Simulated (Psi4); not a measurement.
# CCSD(T)/6-31G(d) (spherical functions, sweep point 3) run of MgBrCl (SMILES [Cl][Mg][Br])

Aim: the vertical ionisation energy of MgBrCl at CCSD(T)/6-31G* (spherical functions, sweep point 3), from 2 runs. 

The results are computed with Psi4 1.11.

## 1. The system as given

The species is MgBrCl (3 atoms), meant as a singlet with charge 0. SMILES: `[Cl][Mg][Br]`. Geometry: relaxed at PBE0-D4/def2-TZVP.

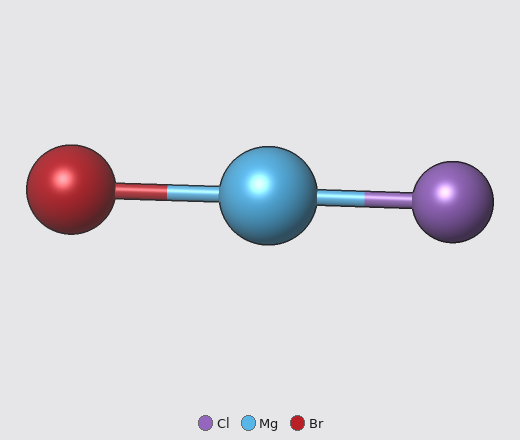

Viewed from a chosen angle; chlorine purple, magnesium blue, bromine red.

## 2. A single-point energy at CCSD(T)/6-31G(d) (spherical functions, sweep point 3)

Contents of input.in:

```
memory 1600 MB

molecule system {
  0 1
  Cl     1.62629830     3.60503053     1.26876212
  Mg     0.02570028     0.04251884     0.01927521
  Br    -1.67240762    -3.77019259    -1.31298171
  units au
  symmetry c1
}

set reference rhf
set puream true
set scf_type pk
set num_frozen_docc 15

e, wfn = energy("ccsd(t)/6-31G*", return_wfn=True)
print_variables()
```

Launch:

```bash
$ psi4 -i input.in -o input.out -n 1
```

input.out:

```text
Psi4 1.11 release

   => Loading Basis Set <=

    Name: 6-31G*
    Role: ORBITAL
    Keyword: BASIS

         ---------------------------------------------------------
                                   SCF
                              RHF Reference
                        1 Threads,   1525 MiB Core
         ---------------------------------------------------------

  ==> Geometry <==

    Molecular point group: c1
    Full point group: Cs

    Geometry (in Bohr), charge = 0, multiplicity = 1:

       Center              X                  Y                   Z               Mass
    ------------   -----------------  -----------------  -----------------  -----------------
         CL           2.592379729820     4.928092415719     0.000000000000    34.968852682000
         MG           0.678155240381     1.301749119049     0.000000000000    23.985041697000
         BR          -1.354794460159    -2.579276892776    -0.000000000000    78.918337600000

  Running in c1 symmetry.

  Rotational constants: A =  69738.77587  B =      0.03334  C =      0.03334 [cm^-1]
  Rotational constants: A = 2090715903.69164  B =    999.41036  C =    999.40988 [MHz]
  Nuclear repulsion =  215.762851523603189

  Charge       = 0
  Multiplicity = 1
  Electrons    = 64
  Nalpha       = 32
  Nbeta        = 32

  ==> Algorithm <==

  SCF Algorithm Type is PK.
  DIIS enabled.
  MOM disabled.
  Fractional occupation disabled.
  Guess Type is SAD.
  Energy threshold   = 1.00e-08
  Density threshold  = 1.00e-08
  Integral threshold = 1.00e-12

  ==> Primary Basis <==

  Basis Set: 6-31G*
    Blend: 6-31G*
    Number of shells: 28
    Number of basis functions: 68
    Number of Cartesian functions: 73
    Spherical Harmonics?: true
    Max angular momentum: 2

  ==> Integral Setup <==

  Using in-core PK algorithm.
   Calculation information:
      Number of atoms:                   3
      Number of AO shells:              28
      Number of primitives:             97
      Number of atomic orbitals:        73
      Number of basis functions:        68

      Integral cutoff                 1.00e-12
      Number of threads:                 1

  Performing in-core PK
  Using 5506062 doubles for integral storage.
  We computed 62935 shell quartets total.
  Whereas there are 82621 unique shell quartets.

  ==> DiskJK: Disk-Based J/K Matrices <==

    J tasked:                  Yes
    K tasked:                  Yes
    wK tasked:                  No
    Memory [MiB]:             1144
    Schwarz Cutoff:          1E-12

  Minimum eigenvalue in the overlap matrix is 2.2752304657E-02.
  Reciprocal condition number of the overlap matrix is 6.7929363802E-03.
    Using symmetric orthogonalization.

  ==> Pre-Iterations <==

  SCF Guess: Superposition of Atomic Densities via on-the-fly atomic UHF (no occupation information).

   -------------------------
    Irrep   Nso     Nmo
   -------------------------
     A         68      68
   -------------------------
    Total      68      68
   -------------------------

  ==> Iterations <==

                        Total Energy        Delta E     RMS |[F,P]|

   @RHF iter SAD: -3229.05539070966688   -3.22906e+03   0.00000e+00
   @RHF iter   1: -3231.10213253064012   -2.04674e+00   1.70703e-02 DIIS/ADIIS
   @RHF iter   2: -3231.28997690878668   -1.87844e-01   9.36316e-03 DIIS/ADIIS
   @RHF iter   3: -3231.34875013875535   -5.87732e-02   4.20448e-04 DIIS/ADIIS
   @RHF iter   4: -3231.34893202181638   -1.81883e-04   5.45579e-05 DIIS
   @RHF iter   5: -3231.34894782122501   -1.57994e-05   1.70271e-05 DIIS
   @RHF iter   6: -3231.34895027949915   -2.45827e-06   4.40564e-06 DIIS
   @RHF iter   7: -3231.34895043139068   -1.51892e-07   8.39141e-07 DIIS
   @RHF iter   8: -3231.34895043600636   -4.61569e-09   2.08248e-07 DIIS
   @RHF iter   9: -3231.34895043628740   -2.81034e-10   3.27907e-08 DIIS
   @RHF iter  10: -3231.34895043629604   -8.64020e-12   6.86502e-09 DIIS
  Energy and wave function converged.

  ==> Post-Iterations <==

    Orbital Energies [Eh]
    ---------------------

    Doubly Occupied:

       1A   -489.996220     2A   -104.786281     3A    -65.175381
       4A    -58.533407     5A    -58.533019     6A    -58.533019
       7A    -49.101113     8A    -10.526228     9A     -9.833941
      10A     -7.993846    11A     -7.992372    12A     -7.992372
      13A     -7.443228    14A     -7.439972    15A     -7.439972
      16A     -3.848085    17A     -3.162404    18A     -3.161151
      19A     -3.161151    20A     -3.158078    21A     -3.158078
      22A     -2.368508    23A     -2.368508    24A     -2.368099
      25A     -1.051728    26A     -0.983503    27A     -0.501019
      28A     -0.459041    29A     -0.452119    30A     -0.452119
      31A     -0.418741    32A     -0.418741

    Virtual:

      33A      0.021913    34A      0.060610    35A      0.060612
      36A      0.129178    37A      0.205541    38A      0.233658
      39A      0.233660    40A      0.366701    41A      0.366701
      42A      0.367678    43A      0.402350    44A      0.402352
      45A      0.450964    46A      0.518514    47A      0.518514
      48A      0.547137    49A      0.606679    50A      0.702282
      51A      0.702283    52A      0.803135    53A      0.840230
      54A      0.840230    55A      0.882090    56A      0.948052
      57A      0.948059    58A      1.176826    59A      1.176826
      60A      1.262006    61A      1.280852    62A      1.280872
      63A      1.532436    64A      5.327697    65A      5.327697
      66A      5.383008    67A      5.383009    68A      5.540018

    Final Occupation by Irrep:
              A
    DOCC [    32 ]
    NA   [    32 ]
    NB   [    32 ]

  @RHF Final Energy: -3231.34895043629604

   => Energetics <=

    Nuclear Repulsion Energy =            215.7628515236031888
    One-Electron Energy =               -4928.6007202109740319
    Two-Electron Energy =                1481.4889182510748924
    Total Energy =                      -3231.3489504362960361

Computation Completed

Properties will be evaluated at   0.000000,   0.000000,   0.000000 [a0]

Properties computed using the SCF density matrix

 Multipole Moments:

 ------------------------------------------------------------------------------------
     Multipole            Electronic (a.u.)      Nuclear  (a.u.)        Total (a.u.)
 ------------------------------------------------------------------------------------

 L = 1.  Multiply by 2.5417464519 to convert [e a0] to [Debye]
 Dipole X            :         -4.8226594            4.7905122           -0.0321472
 Dipole Y            :         -9.1692481            9.1238692           -0.0453789
 Dipole Z            :          0.0000000            0.0000000            0.0000000
 Magnitude           :                                                    0.0556119

 ------------------------------------------------------------------------------------

	total time  =          2 seconds =       0.03 minutes
 MINTS: Wrapper to libmints.

   Calculation information:
      Number of threads:                 1
      Number of atoms:                   3
      Number of AO shells:              28
      Number of SO shells:              28
      Number of primitives:             97
      Number of atomic orbitals:        73
      Number of basis functions:        68

      Number of irreps:                  1
      Integral cutoff                 1.00e-12
      Number of functions per irrep: [  68 ]

 OEINTS: Overlap, kinetic, potential, dipole, and quadrupole integrals
         stored in file 35.

      Computing two-electron integrals...done
      Computed 989299 non-zero two-electron integrals.
        Stored in file 33.

	Wfn Parameters:
	--------------------
	Wavefunction         = CCSD_T
	Number of irreps     = 1
	Number of MOs        = 68
	Number of active MOs = 53
	AO-Basis             = NONE
	Semicanonical        = false
	Reference            = RHF
	Print Level          = 1

	IRREP	# MOs	# FZDC	# DOCC	# SOCC	# VIRT	# FZVR
	-----	-----	------	------	------	------	------
	 A	   68	    15	    17	    0	    36	    0
	Transforming integrals...
	IWL integrals will be deleted.
	(OO|OO)...
	Presorting SO-basis two-electron integrals.
	Sorting File: SO Ints (nn|nn) nbuckets = 1
	Constructing frozen core operators
	Starting first half-transformation.
	Sorting half-transformed integrals.
	First half integral transformation complete.
	Starting second half-transformation.
	Two-electron integral transformation complete.
	(OO|OV)...
	Starting second half-transformation.
	Two-electron integral transformation complete.
	(OO|VV)...
	Starting second half-transformation.
	Two-electron integral transformation complete.
	(OV|OO)...
	Starting first half-transformation.
	Sorting half-transformed integrals.
	First half integral transformation complete.
	Starting second half-transformation.
	Two-electron integral transformation complete.
	(OV|OV)...
	Starting second half-transformation.
	Two-electron integral transformation complete.
	(OV|VV)...
	Starting second half-transformation.
	Two-electron integral transformation complete.
	(VV|OO)...
	Starting first half-transformation.
	Sorting half-transformed integrals.
	First half integral transformation complete.
	Starting second half-transformation.
	Two-electron integral transformation complete.
	(VV|OV)...
	Starting second half-transformation.
	Two-electron integral transformation complete.
	(VV|VV)...
	Starting second half-transformation.
	Two-electron integral transformation complete.
	Frozen core energy     =  -3144.02599125672987

	Size of irrep 0 of <ab|cd> integrals:      1.680 (MW) /     13.437 (MB)
	Total:                                     1.680 (MW) /     13.437 (MB)

	Size of irrep 0 of <ia|bc> integrals:      0.793 (MW) /      6.345 (MB)
	Total:                                     0.793 (MW) /      6.345 (MB)

	Size of irrep 0 of tijab amplitudes:       0.375 (MW) /      2.996 (MB)
	Total:                                     0.375 (MW) /      2.996 (MB)

	Nuclear Rep. energy          =    215.76285152360319
	SCF energy                   =  -3231.34895043629604
	One-electron energy          =   -543.18947574532717
	Two-electron energy          =    240.10366504216327
	Reference energy             =  -3231.34895043629058

	total time  =          1 seconds =       0.02 minutes
            **************************
            *                        *
            *        CCENERGY        *
            *                        *
            **************************

    Nuclear Rep. energy (wfn)     =  215.762851523603189
    SCF energy          (wfn)     = -3231.348950436296036
    Reference energy    (file100) = -3231.348950436290579

    Input parameters:
    -----------------
    Wave function   =     CCSD_T
    Reference wfn   =     RHF
    Brueckner       =     No
    Memory (Mbytes) =     1600.0
    Maxiter         =     50
    R_Convergence   =     1.0e-07
    E_Convergence   =     1.0e-06
    Restart         =     Yes
    DIIS            =     Yes
    AO Basis        =     NONE
    ABCD            =     NEW
    Cache Level     =     2
    Cache Type      =     LOW
    Print Level     =     1
    Num. of threads =     1
    # Amps to Print =     10
    Print MP2 Amps? =     No
    Analyze T2 Amps =     No
    Print Pair Ener =     No
    Local CC        =     No
    SCS-MP2         =     False
    SCSN-MP2        =     False
    SCS-CCSD        =     False

MP2 correlation energy -0.4058914945407405
                Solving CC Amplitude Equations
                ------------------------------
  Iter             Energy              RMS        T1Diag      D1Diag    New D1Diag    D2Diag
  ----     ---------------------    ---------   ----------  ----------  ----------   --------
     0        -0.405891494540741    0.000e+00    0.000000    0.000000    0.000000    0.113783
     1        -0.411794358229474    4.608e-02    0.004779    0.015801    0.015801    0.122867
     2        -0.418473268137254    1.447e-02    0.005585    0.019323    0.019323    0.127228
     3        -0.419027338527833    6.089e-03    0.006554    0.023255    0.023255    0.128411
     4        -0.418855783623570    1.626e-03    0.006863    0.024603    0.024603    0.128684
     5        -0.418892323008933    4.494e-04    0.006929    0.024942    0.024942    0.128691
     6        -0.418890034209777    1.180e-04    0.006947    0.025042    0.025042    0.128684
     7        -0.418887160372543    3.030e-05    0.006948    0.025059    0.025059    0.128683
     8        -0.418888087438808    1.043e-05    0.006949    0.025067    0.025067    0.128684
     9        -0.418888104171415    3.037e-06    0.006949    0.025069    0.025069    0.128684
    10        -0.418888032515760    9.434e-07    0.006949    0.025070    0.025070    0.128684
    11        -0.418888067777489    2.955e-07    0.006949    0.025070    0.025070    0.128684
    12        -0.418888068057440    8.795e-08    0.006949    0.025070    0.025070    0.128684

    Iterations converged.

    Largest TIA Amplitudes:
             11   0         0.0203687349
             13   1        -0.0138957749
             14   2        -0.0138953096
             15   1         0.0107362418
             16   2         0.0107358900
             11   4         0.0100193446
             12   0        -0.0076851400
             13   5        -0.0065262796
             14   6        -0.0065261439
             15   5         0.0055913027

    Largest TIjAb Amplitudes:
     13  13  17  17        -0.0329310950
     14  14  18  18        -0.0329307705
     15  15  13  13        -0.0324337059
     16  16  14  14        -0.0324336218
     15  15  21  21        -0.0319057264
     15  15  20  20        -0.0319056375
     16  16  20  20        -0.0319056330
     16  16  21  21        -0.0319055441
     13  13  25  25        -0.0282861624
     13  13  26  26        -0.0282861338

    SCF energy       (wfn)                    = -3231.348950436296036
    Reference energy (file100)                = -3231.348950436290579

    Opposite-spin MP2 correlation energy      =   -0.281956974720095
    Same-spin MP2 correlation energy          =   -0.123934519820646
    Singles MP2 correlation energy            =   -0.000000000000000
    MP2 correlation energy                    =   -0.405891494540741
      * MP2 total energy                      = -3231.754841930831390

    Opposite-spin CCSD correlation energy     =   -0.302969524360517
    Same-spin CCSD correlation energy         =   -0.115918543696923
    Singles CCSD correlation energy           =    0.000000000000000
    CCSD correlation energy                   =   -0.418888068057440
      * CCSD total energy                     = -3231.767838504348219

            **************************
            *                        *
            *        CCTRIPLES       *
            *                        *
            **************************

    Wave function   =    CCSD_T
    Reference wfn   =      RHF

    Nuclear Rep. energy (wfn)                =  215.762851523603189
    SCF energy          (wfn)                = -3231.348950436296036
    Reference energy    (file100)            = -3231.348950436290579
    CCSD energy         (file100)            =   -0.418888068057440
    Total CCSD energy   (file100)            = -3231.767838504348219

    Number of ijk index combinations:              969
    Approx. words needed per explicit thread:          186624
    Number of threads for explicit ijk threading:    1

    MKL num_threads set to 1 for explicit threading.

    (T) energy                                =   -0.007705106378371
      * CCSD(T) total energy                  = -3231.775543610726345

  Variable Map:
  ----------------------------------------------------------------------------
  "(T) CORRECTION ENERGY"                 =>      -0.007705106378
  "CC D1 DIAGNOSTIC"                      =>       0.025069999174
  "CC D2 DIAGNOSTIC"                      =>       0.128684359772
  "CC NEW D1 DIAGNOSTIC"                  =>       0.025069999174
  "CC T1 DIAGNOSTIC"                      =>       0.006949019500
  "CCSD CORRELATION ENERGY"               =>      -0.418888068057
  "CCSD DOUBLES ENERGY"                   =>      -0.418888068057
  "CCSD ITERATIONS"                       =>      12.000000000000
  "CCSD OPPOSITE-SPIN CORRELATION ENERGY" =>      -0.302969524361
  "CCSD SAME-SPIN CORRELATION ENERGY"     =>      -0.115918543697
  "CCSD SINGLES ENERGY"                   =>       0.000000000000
  "CCSD TOTAL ENERGY"                     =>   -3231.767838504348
  "CCSD(T) CORRELATION ENERGY"            =>      -0.426593174436
  "CCSD(T) TOTAL ENERGY"                  =>   -3231.775543610726
  "CURRENT CORRELATION ENERGY"            =>      -0.426593174436
  "CURRENT ENERGY"                        =>   -3231.775543610726
  "CURRENT REFERENCE ENERGY"              =>   -3231.348950436296
  "DD SOLVATION ENERGY"                   =>       0.000000000000
  "HF KINETIC ENERGY"                     =>    3230.833078865493
  "HF POTENTIAL ENERGY"                   =>   -6462.182029301789
  "HF TOTAL ENERGY"                       =>   -3231.348950436296
  "HF VIRIAL RATIO"                       =>       2.000159671378
  "MP2 CORRELATION ENERGY"                =>      -0.405891494541
  "MP2 DOUBLES ENERGY"                    =>      -0.405891494541
  "MP2 OPPOSITE-SPIN CORRELATION ENERGY"  =>      -0.281956974720
  "MP2 SAME-SPIN CORRELATION ENERGY"      =>      -0.123934519821
  "MP2 SINGLES ENERGY"                    =>      -0.000000000000
  "MP2 TOTAL ENERGY"                      =>   -3231.754841930831
  "NUCLEAR REPULSION ENERGY"              =>     215.762851523603
  "ONE-ELECTRON ENERGY"                   =>   -4928.600720210974
  "PCM POLARIZATION ENERGY"               =>       0.000000000000
  "PE ENERGY"                             =>       0.000000000000
  "SCF ITERATION ENERGY"                  =>   -3231.348950436296
  "SCF ITERATIONS"                        =>      10.000000000000
  "SCF TOTAL ENERGY"                      =>   -3231.348950436296
  "TWO-ELECTRON ENERGY"                   =>    1481.488918251075

  Array Variable Map:
  ----------------------------------------------------------------------------
  "CURRENT DIPOLE"                        =>      -0.032147211109 ... 0.000000000016 1 by 3
  "SCF DIPOLE"                            =>      -0.032147211109 ... 0.000000000016 1 by 3
  "SCF TOTAL ENERGIES"                    =>   -3229.055390709667 ... -3231.348950436296 1 by 11

    Psi4 run time: 0:00:12.24
```

Wall time 14 s (1 thread of Intel Xeon 6975P-C (Granite Rapids), shared host); peak memory 0.28 GiB.

(Continued in part 2 of 2.)
